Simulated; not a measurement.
# States layer by layer in C/Cu(111)

The density of states of C/Cu(111), projected onto the atoms of each layer (PBE, 6 × 6 k-points in the plane). Symbols along the top name the layers, the dashed line is the Fermi level. The brightest or darkest 1 % of values share one colour.

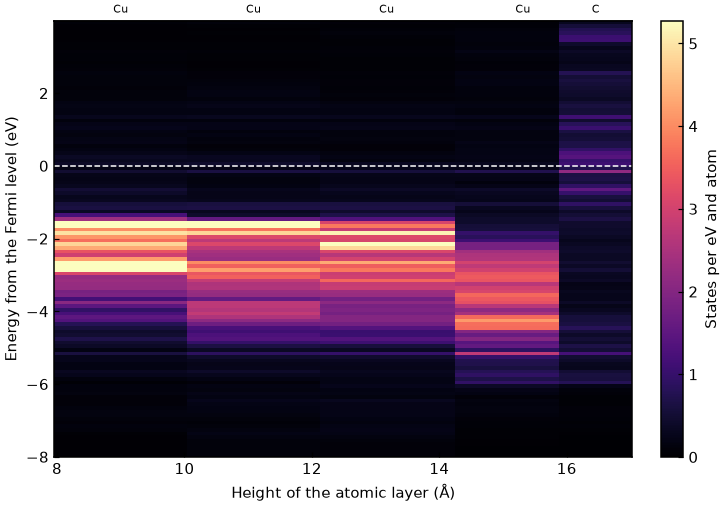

Within 1 eV of the Fermi level the C layer at 16.5 Å has the most states, 0.90 per eV and atom, and the Cu layers at 11.1 and 13.2 Å the fewest, 0.23. There is one C atom to 11.3 Å² of surface. C sits on the upper face alone, in fcc hollows; whether it would rather sit elsewhere isn't told here. The lower face is bare.

Values given without a source come from calculations.

Run time: 6.2 min on 4 threads of Arm Neoverse V1, shared host (relaxation of atoms and DOS, PBE, Cu8C, 18 atoms, k-mesh 6×6×1, cutoff 420 eV).
